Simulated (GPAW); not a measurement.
## Run report: CH4AlCl, property calculation

CH4AlCl, computed with PBE/real-space grid, RKS, scalar-relativistic datasets (GPAW 26.7.0).

The geometry comes from this level: GFN2-xTB.

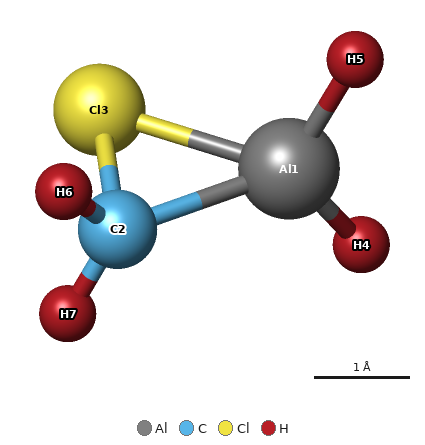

The structure (ball-and-stick view, seen at a tilt; atoms are numbered from 1 in the order of the input). Sticks mark near contacts.

**The input (sp.py)**
```python
import numpy as np
from ase import Atoms
from ase.units import Debye
from gpaw import GPAW

# Structure
molecule = Atoms(['Al', 'C', 'Cl', 'H', 'H', 'H', 'H'],
    positions=[[ -0.668200,   0.151030,  -0.786630],
               [  0.878850,   0.008750,   0.490130],
               [ -0.666280,  -0.637850,   1.281690],
               [ -0.913770,  -0.975490,  -1.810130],
               [ -1.458730,   1.471650,  -0.876580],
               [  1.233150,   0.796170,   1.158620],
               [  1.594970,  -0.814250,   0.542890]])
molecule.center(vacuum=4.5)

# Calculator
dft = GPAW(mode='fd', xc='PBE', h=0.18, maxiter=150, txt='-')
molecule.calc = dft

energy = molecule.get_potential_energy()
print(f'Energy: {energy:.5f} eV')
forces = molecule.get_forces()
print('Forces (eV/Ang)')
for symbol, f in zip(molecule.symbols, forces):
    print(f'{symbol:2} {f[0]:9.4f} {f[1]:9.4f} {f[2]:9.4f}')
dipole = molecule.get_dipole_moment() / Debye
print(f'Dipole: {np.linalg.norm(dipole):.3f} D')
homo, lumo = dft.get_homo_lumo()
print(f'HOMO = {homo:.3f} eV')
print(f'LUMO = {lumo:.3f} eV')
print(f'Gap = {lumo - homo:.3f} eV')
```

Machine: 1 thread of AMD EPYC (Zen 3), 189 GiB of memory available, shared host.

Run as:
```bash
python sp.py
```

**Log**
```
__  _  _
 | _ |_)|_||  |
 |__||  | ||/\| - 26.7.0

units:  Angstrom and eV
cores:  1
OpenMP: False

Versions:
  Python: 3.12.14
  ASE:    3.29.0
  Numpy:  2.5.5
  Scipy:  1.18.1
  Libxc:  7.0.0

Input parameters:
  mode=FD(),
  h=0.18,
  maxiter=150,
  xc=XC(name='PBE')

Diagonalizing LCAO Hamiltonian
Converting LCAO to fd mode
        .-----------------------------.
       /|                             |
      / |                             |
     /  |                             |
    /   |                             |
   /    |                             |
  /     |                             |
 *      |                             |
 |      |                             |
 |      |              H              |
 |      |        Cl  C                |
 |      |       H      H              |
 |      |         Al                  |
 |      |                             |
 |      |       H                     |
 |      .-----------------------------.
 |     /                             /
 |    /                             /
 |   /                             /
 |  /                             /
 | /                             /
 |/                             /
 *-----------------------------*

Atoms  # Å, Bohr magnetons
|   | symbol |        x |        y |        z |    initial magnetic moments |
|---|--------|----------|----------|----------|-----------------------------|
| 0 |     Al | 5.290530 | 5.626520 | 5.523500 | ( 0.0000,  0.0000,  0.0000) |
| 1 |      C | 6.837580 | 5.484240 | 6.800260 | ( 0.0000,  0.0000,  0.0000) |
| 2 |     Cl | 5.292450 | 4.837640 | 7.591820 | ( 0.0000,  0.0000,  0.0000) |
| 3 |      H | 5.044960 | 4.500000 | 4.500000 | ( 0.0000,  0.0000,  0.0000) |
| 4 |      H | 4.500000 | 6.947140 | 5.433550 | ( 0.0000,  0.0000,  0.0000) |
| 5 |      H | 7.191880 | 6.271660 | 7.468750 | ( 0.0000,  0.0000,  0.0000) |
| 6 |      H | 7.553700 | 4.661240 | 6.853020 | ( 0.0000,  0.0000,  0.0000) |

Unit cell  # Å
| periodic |         x |         y |         z |   lengths |    angles |
|----------|-----------|-----------|-----------|-----------|-----------|
|       no | 12.053700 |  0.000000 |  0.000000 | 12.053700 | 90.000000 |
|       no |  0.000000 | 11.447140 |  0.000000 | 11.447140 | 90.000000 |
|       no |  0.000000 |  0.000000 | 12.091820 | 12.091820 | 90.000000 |

Number of symmetries: 1
Symmetry operations  # r_c * U_cc + t_c -> r_c
|   | kind |            matrix            |
|---|------|------------------------------|
| 0 |  E   |  1, 0, 0,  0, 1, 0,  0, 0, 1 |

BZ-sampling:
  Number of BZ points: 1
  Number of IBZ points: 1

  Monkhorst-Pack size: [1, 1, 1]
  Monkhorst-Pack shift: [0, 0, 0]

K-points  # in reciprocal-cell coordinates
|   |                                coordinates |     weight |
|---|--------------------------------------------|------------|
| 0 | (  0.00000000,   0.00000000,   0.00000000) | 1.00000000 |

Uniform wave function grid shape: (np.int64(67), np.int64(63), np.int64(67))
Spin-components: 1 (collinear spins)
Bands:           15
Projectors:      27
Spin-degeneracy: 2
Datatype:        float64

  Storage: CPU
  Wave functions: 33_936_840 bytes (33_936_840 per core)

Parallelization:
  kpt:    1
  domain: 1
  band:   1

Density:
  Valence electrons: 18.0
  Components: 1
  Grid points: [68 64 68]
  Charge: 0.0  # |e|

Potential:
  Grid points: [68 64 68]

species:
  Al:
    name:    Aluminium
    Z:       13.0
    valence: 3
    core:    10
    charge:  0.0  # [|e|]
    file:    Al.PBE.gz
    compensation charges:
      type: gauss
      rc: 0.34  # [Å]
      lmax: 2
    cutoffs:
      filter: 1.91  # [Å]
      core: 2.36  # [Å]
    projectors
    | kind |    occ | energy [eV] | rcut [Å] |
    |------|--------|-------------|----------|
    |   3s |  2.000 |      -7.753 |    1.085 |
    |   3p |  1.000 |      -2.712 |    1.085 |
    |    s |        |      19.459 |    1.085 |
    |    p |        |      24.499 |    1.085 |
    |    d |        |       0.000 |    1.085 |

    Using partial waves for Al as LCAO basis

  C:
    name:    Carbon
    Z:       6.0
    valence: 4
    core:    2
    charge:  0.0  # [|e|]
    file:    C.PBE.gz
    compensation charges:
      type: gauss
      rc: 0.20  # [Å]
      lmax: 2
    cutoffs:
      filter: 1.14  # [Å]
      core: 1.14  # [Å]
    projectors
    | kind |    occ | energy [eV] | rcut [Å] |
    |------|--------|-------------|----------|
    |   2s |  2.000 |     -13.751 |    0.635 |
    |   2p |  2.000 |      -5.284 |    0.635 |
    |    s |        |      13.461 |    0.635 |
    |    p |        |      21.927 |    0.635 |
    |    d |        |       0.000 |    0.635 |

    Using partial waves for C as LCAO basis

  Cl:
    name:    Chlorine
    Z:       17.0
    valence: 7
    core:    10
    charge:  0.0  # [|e|]
    file:    Cl.PBE.gz
    compensation charges:
      type: gauss
      rc: 0.25  # [Å]
      lmax: 2
    cutoffs:
      filter: 1.40  # [Å]
      core: 1.49  # [Å]
    projectors
    | kind |    occ | energy [eV] | rcut [Å] |
    |------|--------|-------------|----------|
    |   3s |  2.000 |     -20.689 |    0.794 |
    |   3p |  5.000 |      -8.594 |    0.794 |
    |    s |        |       6.523 |    0.794 |
    |    p |        |      18.617 |    0.794 |
    |    d |        |       0.000 |    0.794 |

    Using partial waves for Cl as LCAO basis

  H:
    name:    Hydrogen
    Z:       1.0
    valence: 1
    core:    0
    charge:  0.0  # [|e|]
    file:    H.PBE.gz
    compensation charges:
      type: gauss
      rc: 0.15  # [Å]
      lmax: 2
    cutoffs:
      filter: 0.85  # [Å]
      core: 0.53  # [Å]
    projectors
    | kind |    occ | energy [eV] | rcut [Å] |
    |------|--------|-------------|----------|
    |   1s |  1.000 |      -6.494 |    0.476 |
    |    s |        |      20.717 |    0.476 |
    |    p |        |       0.000 |    0.476 |

    Using partial waves for H as LCAO basis

Reference energy: -20235.961425  # eV

eigensolver:
  PPCG
  Converge bands: occupied
  niter=2

density mixing:
  MSR1-Mixer
  Pratt-step length: 0.05
  Maximum mixing coefficient: 0.75
  Old densities: 10
  SVD Regularization: 0.005
  Good broyden scale: 1.0
  Trust region scale: 1.0
  Backstep threshold: 4.0
  History deletion threshold: 6.0
  Fourier metric: weight=20.0, sigma=0.015

occupation numbers:
  # Zero width

FastPoissonSolver using
    Stencil: 6*3+1=19 point O(h^6) finite-difference Laplacian
    FFT axes: []
    FST axes: [np.int64(1), np.int64(0), np.int64(2)]

xc functional:
  name: PBE with 2 nearest neighbor stencil
interpolation: tri-quintic # 5. degree polynomial

Initialization done in: 10.785 s

convergence criteria:
- Maximum [total energy] change in last 3 cyles: 0.0005 eV / valence electron
- Maximum integral of absolute [dens]ity change: 0.0001 electrons / valence electron
- Maximum integral of absolute [eigenst]ate change: 4e-08 eV^2 / valence electron
maximum number of iterations: 150

SCF iterations
|iter     |     time |      energy | eigst |  dens |
|---------|----------|-------------|-------|-------|
|iter:   1| 00:00:15 |  -30.795062 | +1.07 |       |
|iter:   2| 00:00:22 |  -30.263660 | -0.09 | -0.63 |
|iter:   3| 00:00:28 |  -27.786796 | +0.38 | -0.67 |
|iter:   4| 00:00:33 |  -27.725112 | -0.31 | -1.30 |
|iter:   5| 00:00:39 |  -27.726698 | -1.02 | -1.70 |
|iter:   6| 00:00:45 |  -27.728158c| -1.81 | -2.17 |
|iter:   7| 00:00:50 |  -27.728404c| -2.59 | -2.62 |
|iter:   8| 00:00:56 |  -27.728443c| -3.35 | -3.19 |
|iter:   9| 00:01:02 |  -27.728452c| -3.99 | -3.59 |
|iter:  10| 00:01:08 |  -27.728454c| -4.60 | -4.01c|
|iter:  11| 00:01:13 |  -27.728454c| -5.17 | -4.40c|
|iter:  12| 00:01:19 |  -27.728454c| -5.77 | -4.95c|
|iter:  13| 00:01:25 |  -27.728454c| -6.30 | -5.21c|
|iter:  14| 00:01:32 |  -27.728454c| -6.89 | -5.66c|
|iter:  15| 00:01:39 |  -27.728454c| -7.41c| -5.86c|

Converged in 15 steps
SCF loop duration: 87.504 s (5.834 s/step)
Energy contributions relative to reference atoms: (reference = -20235.961425)

Energy contributions:
  Kinetic:          34.996942
  Coulomb:         -35.347673
  Zero:              0.204430
  External:          0.000000
  Xc:              -27.582152
  Entropy:           0.000000
  Spinorbit:         0.000000
  ----------------------------
  Free energy:     -27.728454
  Extrapolated:    -27.728454

dipole moment: (0.285285, -0.035812, 0.260558)  # |e|*Ang

Fermi level: -4.277
Eigenvalues  # (at kpt = [0.000, 0.000, 0.000])
| band index |      eig [eV] | occ [0-2] |
|------------|---------------|-----------|
|          0 |       -22.428 |     2.000 |
|          1 |       -16.572 |     2.000 |
|          2 |       -11.813 |     2.000 |
|          3 |       -11.100 |     2.000 |
|          4 |       -10.322 |     2.000 |
|          5 |        -8.512 |     2.000 |
|          6 |        -8.247 |     2.000 |
|          7 |        -6.887 |     2.000 |
|          8 |        -6.852 |     2.000 |
|          9 |        -1.701 |     0.000 |
|         10 |        -0.863 |     0.000 |
|         11 |        -0.392 |     0.000 |
|         12 |         0.408 |     0.000 |
|         13 |         0.591 |     0.000 |
|         14 |         0.614 |     0.000 |

Gap: 5.152 eV
Transition (v -> c):
  (s=0, k=0, n=8, [0.00, 0.00, 0.00]) -> (s=0, k=0, n=9, [0.00, 0.00, 0.00])
No difference between direct/indirect transitions
vacuum-level: 0.000  # V
Energy: -27.72845 eV

Forces  # eV/Ang
|        x |        y |        z |
|----------|----------|----------|
|  0.72784 |  0.37735 | -0.55962 |  # Al   0
|  0.15953 |  0.14074 | -0.25235 |  # C    1
| -0.45668 | -0.70163 |  1.50352 |  # Cl   2
|  0.00297 | -0.58964 | -0.44308 |  # H    3
| -0.28830 |  0.67749 |  0.04490 |  # H    4
| -0.11517 |  0.27845 | -0.06578 |  # H    5
| -0.01810 | -0.18085 | -0.23689 |  # H    6

Force computation time: 0.254  # s
Forces (eV/Ang)
Al    0.7278    0.3774   -0.5596
C     0.1595    0.1407   -0.2523
Cl   -0.4567   -0.7016    1.5035
H     0.0030   -0.5896   -0.4431
H    -0.2883    0.6775    0.0449
H    -0.1152    0.2785   -0.0658
H    -0.0181   -0.1809   -0.2369
Dipole: 1.864 D
HOMO = -6.852 eV
LUMO = -1.701 eV
Gap = 5.152 eV
```

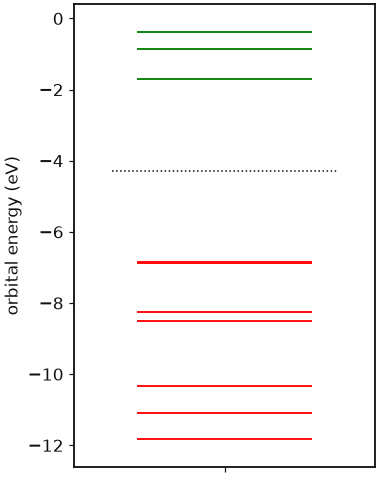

Orbital energies near the frontier; the dotted line parts filled from empty levels, and levels within 0.02 eV of each other stand side by side. Highest filled −6.85 eV, lowest empty −1.70 eV, 5.15 eV apart.

**Summary**

| quantity | value |
| --- | --- |
| outcome | converged |
| energy relative to the program's reference atoms | −27.7285 eV |
| largest force | 1.721 eV/Å |
| HOMO | −6.85 eV |
| LUMO | −1.70 eV |
| dipole moment | 1.86 D |
| wall time | 1.7 min |
| peak memory | 0.76 GiB |
